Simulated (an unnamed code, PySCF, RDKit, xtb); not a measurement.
# C2H6S2W: ranking a sample of isomers

A sample of isomers of C2H6S2W is drawn. Aim: find which of them has the lowest free energy at 298.15 K, then its properties. The sample is small against all isomers, and the most stable one of this formula need not be in it. One structure proposed beforehand is put among the starts (marked given), to see whether the search confirms or beats it.

The funnel: GFN2-xTB relaxations, single points with a density functional, relaxations at r2SCAN-D4/def2-SVP, harmonic vibrations (at GFN2-xTB), and a last energy at a higher level. All values are calculated.

1 further run of the same task is left out (set aside as unsound or not needed).

### Step 1. Candidates

Isomers were drawn by moving bonds and hydrogen atoms under normal valences; this is a sample, not all of them. O–O, O–halogen and N–halogen bonds and N–N–N chains are not drawn. That gives 1 candidate.

| label | SMILES | spin |
| --- | --- | --- |
| c345 | [CH3][W]([CH3])(=[S])=[S] | singlet |

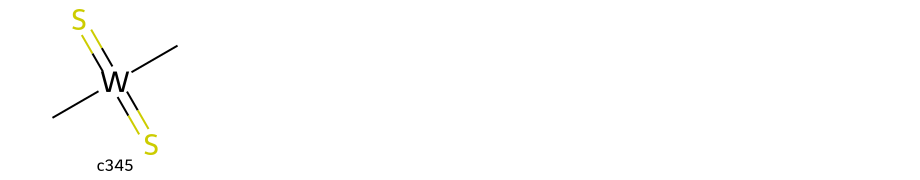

Structural formulas of the candidates.

Candidates are built by distance geometry, with a force field where one applies, in up to four conformers (letters a to d). 4 starts with atoms placed at random are added, to find patterns that the rules miss. 12 more come from a given structure, shaken or with two atoms exchanged.

### Step 2. Cheap relaxation of all starts

All 18 starts are relaxed the same way. One of them, c558 (atoms placed at random), in full:

The input, start.xyz:

```xyz
11
c558
C     -1.943410     0.305630    -1.719100
C      0.977470     1.380090    -1.787350
S     -2.511930    -0.813450     0.415840
S      2.183050    -1.207520     0.573330
W     -0.052610    -0.575950     0.335270
H      1.918750    -0.465320    -0.393170
H     -0.374380     1.247520     1.244100
H     -1.525790    -0.538490    -1.301450
H      0.679740     0.431600     2.344810
H     -0.555480     0.546120    -1.563980
H     -2.462910     0.575720     0.246890
```

Started as:

```
$ xtb start.xyz --gfn 2 --opt
```

Output, shortened:

```text
* xtb version 6.7.1
[...]
          :  # basis functions                  44          :
[...]
          :  # electrons                        32          :
[...]
          :  Hamiltonian                  GFN2-xTB          :
[...]
          :  net charge                          0          :
          :  unpaired electrons                  0          :
[...]
   *** convergence criteria satisfied after 74 iterations ***
[...]
   *** GEOMETRY OPTIMIZATION CONVERGED AFTER 57 ITERATIONS ***
[...]
   *** convergence criteria satisfied after 3 iterations ***
[...]
         ::                     SUMMARY                     ::
         :::::::::::::::::::::::::::::::::::::::::::::::::::::
         :: total energy             -16.297820528897 Eh    ::
         :: gradient norm              0.000791034058 Eh/a0 ::
         :: HOMO-LUMO gap              0.631515716129 eV    ::
         ::.................................................::
         :: SCC energy               -16.421422324761 Eh    ::
         :: -> isotropic ES            0.004647138960 Eh    ::
         :: -> anisotropic ES          0.002117969185 Eh    ::
         :: -> anisotropic XC          0.005745184200 Eh    ::
         :: -> dispersion             -0.011154668584 Eh    ::
         :: repulsion energy           0.123601795864 Eh    ::
         :: add. restraining           0.000000000000 Eh    ::
         :: total charge               0.000000000000 e     ::
         :::::::::::::::::::::::::::::::::::::::::::::::::::::
[...]
        16        2.0000           -0.3568900              -9.7115 (HOMO)
        17        0.0000           -0.3336822              -9.0800 (LUMO)
[...]
     #   Z          covCN         q      C6AA      α(0)
     1   6 C        3.801    -0.039    21.277     6.567
     2   6 C        2.894    -0.136    31.474     9.198
     3  16 S        2.744    -0.133   146.642    20.381
     4  16 S        1.860    -0.271   152.748    20.802
     5  74 W        5.508     0.359   486.293    48.637
     6   1 H        0.923     0.185     1.180     1.699
     7   1 H        0.936    -0.149     7.655     4.326
     8   1 H        0.925     0.061     2.183     2.311
     9   1 H        0.937    -0.140     7.206     4.197
    10   1 H        0.925     0.076     2.025     2.225
    11   1 H        0.923     0.189     1.155     1.681
[...]
     #   Z sym  total        # sym  WBO       # sym  WBO       # sym  WBO
 ---------------------------------------------------------------------------
     1   6 C    3.903 --     2 C    1.340     8 H    0.911     3 S    0.850
                             5 W    0.763
     2   6 C    3.920 --     5 W    1.589     1 C    1.340    10 H    0.874
     3  16 S    2.589 --    11 H    0.936     1 C    0.850     5 W    0.674
     4  16 S    2.448 --     5 W    1.409     6 H    0.925
     5  74 W    6.486 --     2 C    1.589     4 S    1.409     9 H    0.922
                             7 H    0.919     1 C    0.763     3 S    0.674
                            10 H    0.106
     6   1 H    0.966 --     4 S    0.925
     7   1 H    0.978 --     5 W    0.919
     8   1 H    0.996 --     1 C    0.911
     9   1 H    0.980 --     5 W    0.922
    10   1 H    0.994 --     2 C    0.874     5 W    0.106
[...]
molecular dipole:
                 x           y           z       tot (Debye)
 q only:       -1.093      -0.202      -0.834
   full:       -0.989      -0.180      -1.055       3.703
molecular quadrupole (traceless):
[...]
          | TOTAL ENERGY              -16.297820528897 Eh   |
          | GRADIENT NORM               0.000791034058 Eh/α |
          | HOMO-LUMO GAP               0.631515716129 eV   |
           -------------------------------------------------
[...]
```

### Step 3. Distinct minima at GFN2-xTB

14 of the 18 relaxations converged; 4 ended on a minimum already found. 10 distinct structures remain:

| label | start | SMILES after | spin | energy (kcal/mol) |
| --- | --- | --- | --- | --- |
| c676 | random | [SH][CH]1[CH]2[S][WH3]12 ‡ | singlet | 0.0 |
| c867 | random | [S][WH2]1[CH2][CH]1[SH] ‡ | singlet | 9.2 |
| c345a | given | [CH3][W]([CH3])(=[S])=[S] | singlet | 26.2 |
| c219 | random | [CH2][C][WH2]([SH])[SH] ‡ | singlet | 33.7 |
| c558 | random | [SH][WH2]12[CH][CH]1[SH]2 ‡ | singlet | 41.8 |
| c066 | altered | [CH3][W]([CH3])(=[S])=[S] | triplet | 61.4 |
| c146 | altered | [CH2][WH]([CH3])([S])[S] ‡ | triplet | 73.0 |
| c271 | altered | [CH3][S]1([CH3])[S][W]1 ‡ | singlet | 122.4 |
| c592 | altered | [CH3][W]([SH])[C][SH2] ‡ | triplet | 156.8 |
| c547 | altered | [C][W]([CH3])([SH])[SH2] ‡ | singlet | 176.3 |

‡ marks the bonded skeleton alone, with all bonds drawn single: no Lewis structure was assigned that passes a check against the bond lengths.

GFN2-xTB has no spin polarisation, so it can't rank spin states and is rough for open shells.

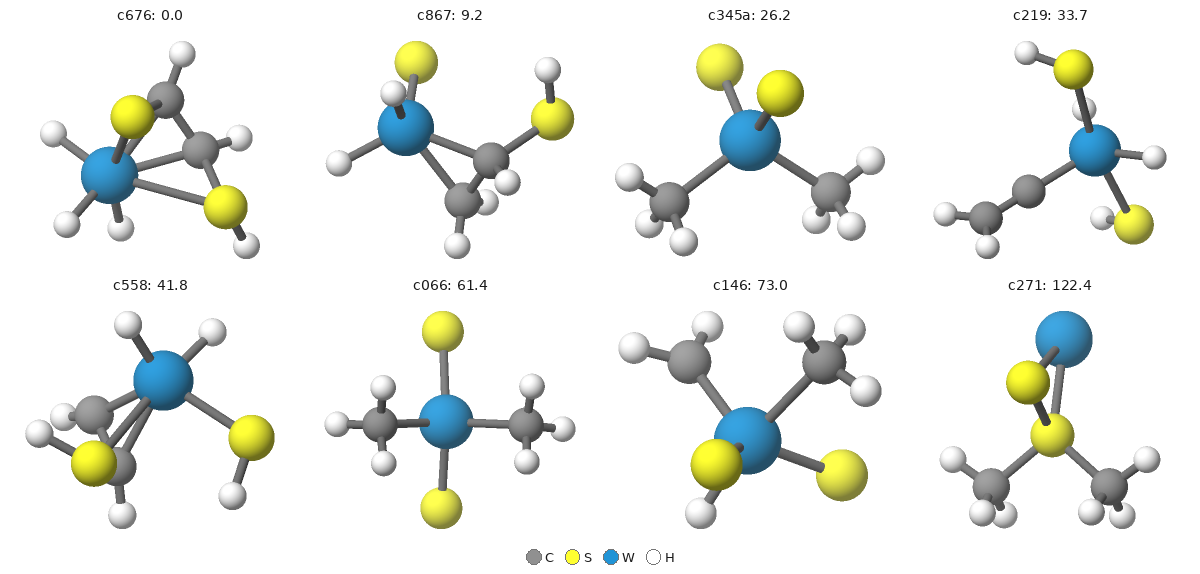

The 8 lowest minima that did not fall apart, with their GFN2-xTB energies in kcal/mol.

### Step 4. Second filter: single points

A choice of the minima (the low ones first, few conformers of a pattern, up to a cap) and the lowest that fell apart get a single point at r2SCAN-D4/def2-SVP on the tight-binding geometry. The lowest singlets are also tried as triplets at the same geometry (label ending in t). The first, c676:

The input, input.yaml:

```yaml
crystal:
  periodic: [false, false, false]
  atoms:
    - symbol: C
      position_ang: [0.739816, -0.428049, -1.053582]
    - symbol: C
      position_ang: [0.730780, 1.033273, -1.173870]
    - symbol: S
      position_ang: [0.285491, 1.854496, 0.382301]
    - symbol: S
      position_ang: [0.899783, -1.075166, 0.738186]
    - symbol: W
      position_ang: [-1.217007, 0.309012, -0.721932]
    - symbol: H
      position_ang: [-1.864885, -1.265202, -1.285743]
    - symbol: H
      position_ang: [1.523379, 1.557419, -1.713548]
    - symbol: H
      position_ang: [-2.335352, 0.435873, 0.616613]
    - symbol: H
      position_ang: [-2.040916, 1.246834, -2.021371]
    - symbol: H
      position_ang: [1.463485, -0.957950, -1.684266]
    - symbol: H
      position_ang: [0.678795, -2.348941, 0.386313]
basis:
  gaussian:
    orbitals: def2-SVP
hamiltonian:
  xc: r2scan
  dispersion: d4
scf:
  lower_state_search: off
```

Started as:

```
$ dft run input.yaml --threads 2 --pin off --max-ram 4350MiB --events-out events.jsonl --progress --plain --runs-dir runs
```

Output, shortened:

```text
Warning: RAYON_NUM_THREADS=2 ignored (pool sized by the plan → 2); use --threads N
Functional definition: r2SCAN
  name "r2SCAN"
[...]
1381 factors; their error is unknown
[...]
mean field -25655.07651559 eV, -942.8066723124 hartree, gradient 9.1e-6 eV, S^2 0.000000; 0 other end points of the search recorded, 0 dependent functions left out
reference -25655.07653341 eV, -942.8066729674 hartree; 32, 32 occupied and 94, 94 virtual orbitals, 1381 factors
Total energy: -25655.16796202 eV, -942.8100329069 hartree
Checks for a lower state left out: stability, starts, cluster_reference, orbital_swaps, neighbouring_geometries, increment
```

Run time: 6 s. Hardware: 2 threads of Intel Xeon at 2.50GHz (Skylake/Cascade Lake), shared host.

Relative energies in kcal/mol, each column from its lowest structure that stays in one piece:

| label | SMILES | spin | GFN2-xTB | r2SCAN-D4/def2-SVP |
| --- | --- | --- | --- | --- |
| c345a | [CH3][W]([CH3])(=[S])=[S] | singlet | 26.2 | 0.0 |
| c345at | [CH3][W]([CH3])(=[S])=[S] | triplet | – | 49.4 |
| c867 | [S][WH2]1[CH2][CH]1[SH] ‡ | singlet | 9.2 | 91.8 |
| c867t | [S][WH2]1[CH2][CH]1[SH] ‡ | triplet | – | 108.3 |
| c676 | [SH][CH]1[CH]2[S][WH3]12 ‡ | singlet | 0.0 | 139.2 |
| c219 | [CH2][C][WH2]([SH])[SH] ‡ | singlet | 33.7 | 141.0 |
| c676t | [SH][CH]1[CH]2[S][WH3]12 ‡ | triplet | – | 159.7 |

‡ marks the bonded skeleton alone, with all bonds drawn single: no Lewis structure was assigned that passes a check against the bond lengths.

### Step 5. Relaxing the best candidates

3 candidates are relaxed at r2SCAN-D4/def2-SVP (chosen among the lowest in one piece, with other spins of them). The first, c345a:

The input, input.yaml:

```yaml
crystal:
  periodic: [false, false, false]
  atoms:
    - {symbol: C, position_ang: [-0.349530, 1.798940, -0.255380]}
    - {symbol: C, position_ang: [-0.352700, -1.801400, -0.233740]}
    - {symbol: S, position_ang: [0.658680, 0.016580, 2.622770]}
    - {symbol: S, position_ang: [2.688710, -0.005280, -0.289440]}
    - {symbol: W, position_ang: [0.631580, 0.002030, 0.440280]}
    - {symbol: H, position_ang: [0.088610, 2.726620, 0.147080]}
    - {symbol: H, position_ang: [-1.418140, 1.806760, 0.039230]}
    - {symbol: H, position_ang: [-0.309180, 1.888860, -1.358070]}
    - {symbol: H, position_ang: [-0.457170, -1.806010, -1.337440]}
    - {symbol: H, position_ang: [-1.368120, -1.901680, 0.195540]}
    - {symbol: H, position_ang: [0.187270, -2.725420, 0.029150]}
basis:
  gaussian: {orbitals: def2-SVP}
relax: {f_tol: 0.006}
hamiltonian: {xc: {name: r2SCAN}, dispersion: d4}
scf: {lower_state_search: "off"}
```

Started as:

```
$ dft run input.yaml --threads 2 --pin off --max-ram 4350MiB --events-out events.jsonl --progress --plain --runs-dir runs
```

Output, shortened:

```text
Warning: RAYON_NUM_THREADS=2 ignored (pool sized by the plan → 2); use --threads N
[...]
Functional definition: r2SCAN
  name "r2SCAN"
[...]
1381 factors; their error is unknown
[...]
mean field -25661.12618037 eV, -943.0289933927 hartree, gradient 5.4e-6 eV, S^2 0.000000; 0 other end points of the search recorded, 0 dependent functions left out
[...]
reference -25661.12620000 eV, -943.0289941140 hartree; 32, 32 occupied and 94, 94 virtual orbitals, 1381 factors
relax step   1: F+E_penalty+E_count = -25661.20573614 eV  Δ(F+E_penalty+E_count) = +0.000e0 eV  max|allowed force component| = 1.392e0 eV/Å  Δτ_max = 0.0000 Å  (20 SCF iters, accepted)
[...]
relax step   6: F+E_penalty+E_count = -25661.39106623 eV  Δ(F+E_penalty+E_count) = -7.906e-5 eV  max|allowed force component| = 8.582e-3 eV/Å  Δτ_max = 0.0075 Å  (23 SCF iters, accepted)
[...]
Atom 2 at     0.595480     0.000145     2.572067 Å, force    -0.000020     0.000020     0.000001 eV/Å
Atom 3 at     2.618254     0.010440    -0.338201 Å, force    -0.000046    -0.000018    -0.000040 eV/Å
Atom 4 at     0.622802     0.002035     0.432951 Å, force     0.000351    -0.000012     0.000131 eV/Å
Atom 5 at     0.135701     2.658577     0.108931 Å, force     0.000130    -0.000003    -0.000161 eV/Å
Atom 6 at    -1.387301     1.718408     0.143090 Å, force    -0.000044     0.000216     0.000355 eV/Å
Atom 7 at    -0.350167     1.728311    -1.341430 Å, force    -0.000159    -0.000095    -0.000045 eV/Å
Atom 8 at    -0.342505    -1.723446    -1.344879 Å, force     0.000363    -0.000257    -0.000134 eV/Å
Atom 9 at    -1.371471    -1.734595     0.145306 Å, force    -0.000089     0.000129    -0.000181 eV/Å
Atom 10 at     0.161740    -2.657624     0.096508 Å, force    -0.000193     0.000032     0.000284 eV/Å
Dipole moment:    -0.591920    -0.001951    -0.411463 e Å
Checks for a lower state left out: stability, starts, cluster_reference, orbital_swaps, neighbouring_geometries, increment
```

Wall time 49 s (2 threads of Intel Xeon at 2.50GHz (Skylake/Cascade Lake), shared host).

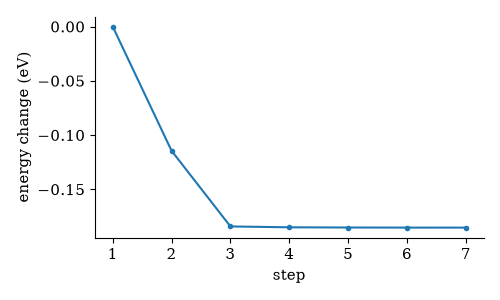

Energy along the run, all evaluated steps.

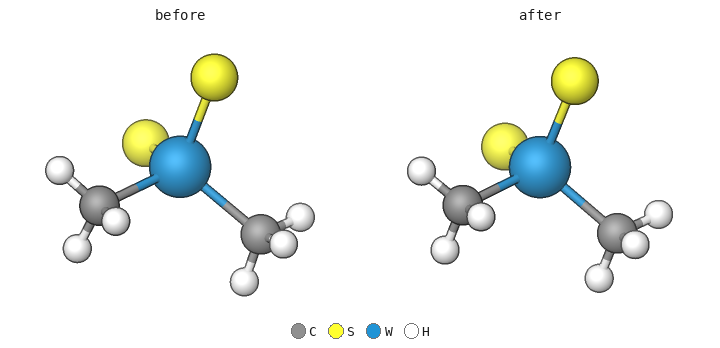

Before and after, at one scale.

After the run. Bond lengths: C1–W5 2.091 Å, C2–W5 2.091 Å, S3–W5 2.139 Å, S4–W5 2.139 Å, C1–H6 1.103 Å, C1–H7 1.106 Å, C1–H8 1.106 Å, C2–H9 1.106 Å, C2–H10 1.106 Å, C2–H11 1.103 Å. Some angles: C1–W5–C2 111.7°, C1–W5–S3 108.3°, C1–W5–S4 108.3°, C2–W5–S3 108.3°, C2–W5–S4 108.3°, S3–W5–S4 111.9°, W5–C1–H6 113.1°, W5–C1–H7 108.6°, W5–C1–H8 108.6°, W5–C2–H9 108.6°.

### Step 6. Ranking at r2SCAN-D4/def2-SVP

| label | spin | r2SCAN-D4/def2-SVP (kcal/mol) | r2SCAN-D4/def2-SVP, relaxed (kcal/mol) | time |
| --- | --- | --- | --- | --- |
| c345a | singlet | 0.0 | 0.0 | 49 s |
| c345at | triplet | 49.4 | 51.4 | 4 min |
| c867 | singlet | 91.8 | 76.0 | 3.4 min |

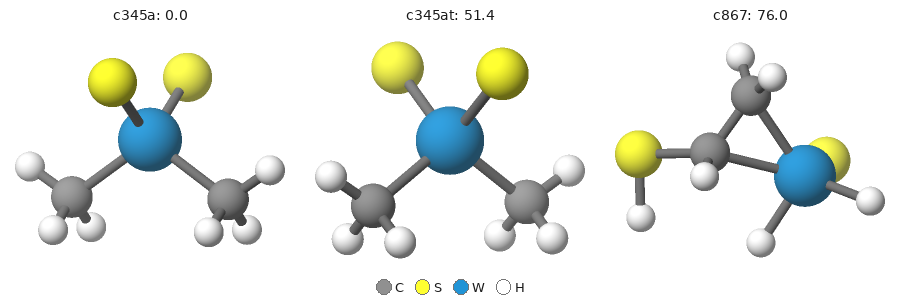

The relaxed structures, with energies at r2SCAN-D4/def2-SVP in kcal/mol.

### Step 7. Are they minima? Harmonic frequencies

The lowest few in one piece go on as finalists. In this search the thermal terms come from GFN2-xTB at its own nearest minimum. The first, c345a:

The input, start.xyz:

```xyz
11
c345a
C     -0.348129     1.729538    -0.235466
C     -0.334395    -1.731790    -0.238897
S      0.595480     0.000145     2.572067
S      2.618254     0.010440    -0.338201
W      0.622802     0.002035     0.432951
H      0.135701     2.658577     0.108931
H     -1.387301     1.718408     0.143090
H     -0.350167     1.728311    -1.341430
H     -0.342505    -1.723446    -1.344879
H     -1.371471    -1.734595     0.145306
H      0.161740    -2.657624     0.096508
```

Started as:

```
$ xtb start.xyz --gfn 2 --ohess tight
```

Output, shortened:

```text
* xtb version 6.7.1
[...]
          :  # basis functions                  44          :
[...]
          :  # electrons                        32          :
[...]
          :  Hamiltonian                  GFN2-xTB          :
[...]
          :  net charge                          0          :
          :  unpaired electrons                  0          :
[...]
   *** convergence criteria satisfied after 24 iterations ***
[...]
   *** GEOMETRY OPTIMIZATION CONVERGED AFTER 9 ITERATIONS ***
[...]
   *** convergence criteria satisfied after 4 iterations ***
[...]
         ::                     SUMMARY                     ::
         :::::::::::::::::::::::::::::::::::::::::::::::::::::
         :: total energy             -16.322644074414 Eh    ::
         :: gradient norm              0.000097079627 Eh/a0 ::
         :: HOMO-LUMO gap              1.343124404372 eV    ::
         ::.................................................::
         :: SCC energy               -16.459497178721 Eh    ::
         :: -> isotropic ES            0.005443078775 Eh    ::
         :: -> anisotropic ES          0.001174818959 Eh    ::
         :: -> anisotropic XC          0.005088886428 Eh    ::
         :: -> dispersion             -0.009118988351 Eh    ::
         :: repulsion energy           0.136853104307 Eh    ::
         :: add. restraining           0.000000000000 Eh    ::
         :: total charge              -0.000000000000 e     ::
         :::::::::::::::::::::::::::::::::::::::::::::::::::::
[...]
        16        2.0000           -0.3846682             -10.4674 (HOMO)
        17                         -0.3353097              -9.1242 (LUMO)
[...]
molecular dipole:
                 x           y           z       tot (Debye)
 q only:       -1.276      -0.004      -0.887
   full:       -1.927      -0.006      -1.340       5.966
molecular quadrupole (traceless):
[...]
          | TOTAL ENERGY              -16.322644074456 Eh   |
          | TOTAL ENTHALPY            -16.243030737332 Eh   |
          | TOTAL FREE ENERGY         -16.289697997124 Eh   |
          | GRADIENT NORM               0.000097087118 Eh/α |
[...]
```

### Step 8. Thermal terms of the finalists

As xtb prints them, at 298.15 K, with its own treatment of low modes:

| label | SMILES | spin | lowest mode (cm⁻¹) | zero-point (kcal/mol) | G − E (kcal/mol) |
| --- | --- | --- | --- | --- | --- |
| c345a | [CH3][W]([CH3])(=[S])=[S] | singlet | 19 | 43.3 | 20.7 |
| c345at | [CH3][W]([CH3])(=[S])=[S] | triplet | 76 | 43.9 | 21.2 |
| c867 | [S][WH2]1[CH2][CH]1[SH] ‡ | singlet | 76 | 39.4 | 17.7 |

‡ marks the bonded skeleton alone, with all bonds drawn single: no Lewis structure was assigned that passes a check against the bond lengths.

### Step 9. Energies at the top level

Each finalist gets a single point at CCSD(T)/def2-SVP + MP2/def2-TZVPP - MP2/def2-SVP.

c345a, CCSD(T)/def2-SVP:

The input, input.yaml:

```yaml
crystal:
  periodic: [false, false, false]
  atoms:
    - {symbol: C, position_ang: [-0.348129, 1.729538, -0.235466]}
    - {symbol: C, position_ang: [-0.334395, -1.731790, -0.238897]}
    - {symbol: S, position_ang: [0.595480, 0.000145, 2.572067]}
    - {symbol: S, position_ang: [2.618254, 0.010440, -0.338201]}
    - {symbol: W, position_ang: [0.622802, 0.002035, 0.432951]}
    - {symbol: H, position_ang: [0.135701, 2.658577, 0.108931]}
    - {symbol: H, position_ang: [-1.387301, 1.718408, 0.143090]}
    - {symbol: H, position_ang: [-0.350167, 1.728311, -1.341430]}
    - {symbol: H, position_ang: [-0.342505, -1.723446, -1.344879]}
    - {symbol: H, position_ang: [-1.371471, -1.734595, 0.145306]}
    - {symbol: H, position_ang: [0.161740, -2.657624, 0.096508]}
basis:
  gaussian: {orbitals: def2-SVP}
correlation: {method: ccsd_t, frozen_orbitals: {C: 1, S: 5, W: 0, H: 0}}
```

Started as:

```
$ dft run input.yaml --threads 2 --pin off --max-ram 4350MiB --events-out events.jsonl --progress --plain --runs-dir runs
```

Output, shortened:

```text
Warning: RAYON_NUM_THREADS=2 ignored (pool sized by the plan → 2); use --threads N
Functional definition: HF
  name "HF"
[...]
1241 factors; integrals over basis functions are off by at most 1.2e-3 eV
[...]
mean field -25589.80001974 eV, -940.4078053360 hartree, gradient 2.5e-6 eV, S^2 0.000000; 1 other end points of the search recorded, 0 dependent functions left out
12 core orbitals not correlated: weight in the atoms' cores, before any rotation towards them, 1.000 or more for the frozen orbitals, at most 0.000 for the correlated occupied ones
reference -25589.80001974 eV, -940.4078053360 hartree; 20, 20 occupied and 94, 94 virtual orbitals, 1241 factors
second order -25.92857844 eV of doubles, -0.00000000 eV of singles
cycle   1  -23.95483143 eV  change     2.0e0 eV  update   2.9e-1
[...]
cycle  12  -25.64770869 eV  change   -1.1e-5 eV  update   1.7e-5
perturbative correction -1.40894993 eV, -0.0517779550 hartree
Total energy: -25616.85667837 eV, -941.4021192009 hartree
```

Wall time 52 s (2 threads of Intel Xeon at 2.50GHz (Skylake/Cascade Lake), shared host); peak memory 0.84 GiB.

### Step 10. c345a at MP2/def2-TZVPP

The input, input.yaml:

```yaml
crystal:
  periodic: [false, false, false]
  atoms:
    - symbol: C
      position_ang: [-0.348129, 1.729538, -0.235466]
    - symbol: C
      position_ang: [-0.334395, -1.731790, -0.238897]
    - symbol: S
      position_ang: [0.595480, 0.000145, 2.572067]
    - symbol: S
      position_ang: [2.618254, 0.010440, -0.338201]
    - symbol: W
      position_ang: [0.622802, 0.002035, 0.432951]
    - symbol: H
      position_ang: [0.135701, 2.658577, 0.108931]
    - symbol: H
      position_ang: [-1.387301, 1.718408, 0.143090]
    - symbol: H
      position_ang: [-0.350167, 1.728311, -1.341430]
    - symbol: H
      position_ang: [-0.342505, -1.723446, -1.344879]
    - symbol: H
      position_ang: [-1.371471, -1.734595, 0.145306]
    - symbol: H
      position_ang: [0.161740, -2.657624, 0.096508]
basis:
  gaussian:
    orbitals: def2-TZVPP
correlation:
  method: mp2
  frozen_orbitals: {C: 1, S: 5, W: 0, H: 0}
```

Started as:

```
$ dft run input.yaml --threads 2 --pin off --max-ram 4350MiB --events-out events.jsonl --progress --plain --runs-dir runs
```

Output:

```text
Warning: RAYON_NUM_THREADS=2 ignored (pool sized by the plan → 2); use --threads N
Functional definition: HF
  name "HF"
  exchange = exact_x
  correlation = 0
1695 factors; integrals over basis functions are off by at most 1.2e-3 eV
mean field evaluation 1: about -25594.2913 eV, gradient 4.9e1 eV
mean field evaluation 2: about -25594.6404 eV, gradient 4.9e1 eV
mean field evaluation 4: about -25600.1239 eV, gradient 1.1e1 eV
mean field evaluation 8: about -25600.4692 eV, gradient 1.1e0 eV
mean field evaluation 16: about -25600.4747 eV, gradient 2.2e-6 eV
mean field -25600.47466390 eV, -940.8000912733 hartree, gradient 2.1e-6 eV, S^2 0.000000; 1 other end points of the search recorded, 0 dependent functions left out
12 core orbitals not correlated: weight in the atoms' cores, before any rotation towards them, 1.000 or more for the frozen orbitals, at most 0.000 for the correlated occupied ones
reference -25600.47466390 eV, -940.8000912733 hartree; 20, 20 occupied and 254, 254 virtual orbitals, 1695 factors
second order -33.61544672 eV of doubles, -0.00000000 eV of singles
Total energy: -25634.09011062 eV, -942.0354361548 hartree
```

It took 29 s on 2 threads of Intel Xeon at 2.50GHz (Skylake/Cascade Lake), shared host; peak memory 0.83 GiB.

(Continued in part 2 of 2.)
